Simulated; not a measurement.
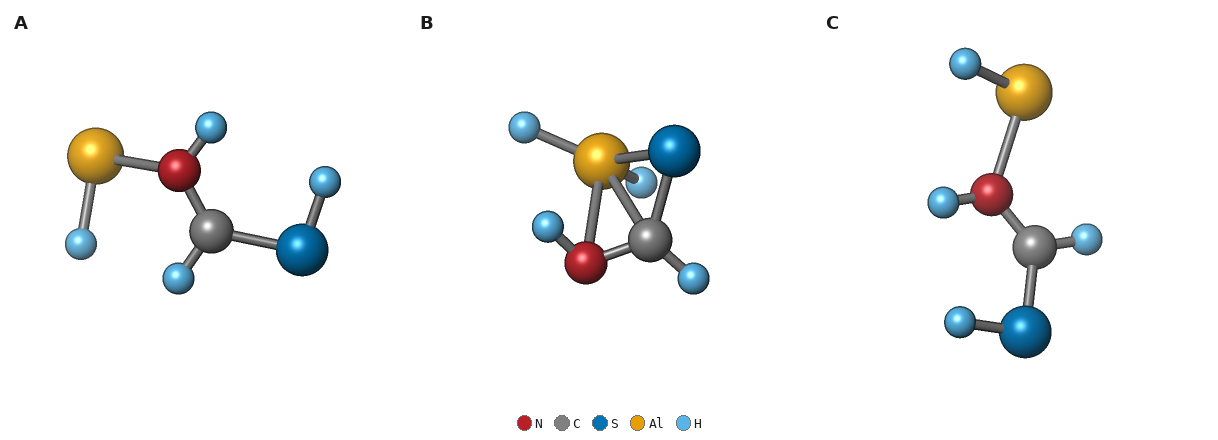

3 stationary structures of one formula. Geometries: PBE0-D4/def2-TZVP. Electronic energies: PBE-D4/def2-TZVPP, without zero-point energy. No frequency run is at hand to confirm each as a minimum. Each is one conformer, not always the lowest.

**Which structure is the most stable?**

B is lowest (C1); A lies 115.7 kJ/mol above it (C1), C lies 128.0 kJ/mol above it (C1).

Time and hardware: 3 timed runs behind this (PBE-D4/def2-TZVPP; inputs of 8 atoms) took 2.1 to 3.1 s of wall time each, on 2 threads of Arm Neoverse V2. The hosts were shared, and the program was a development build.
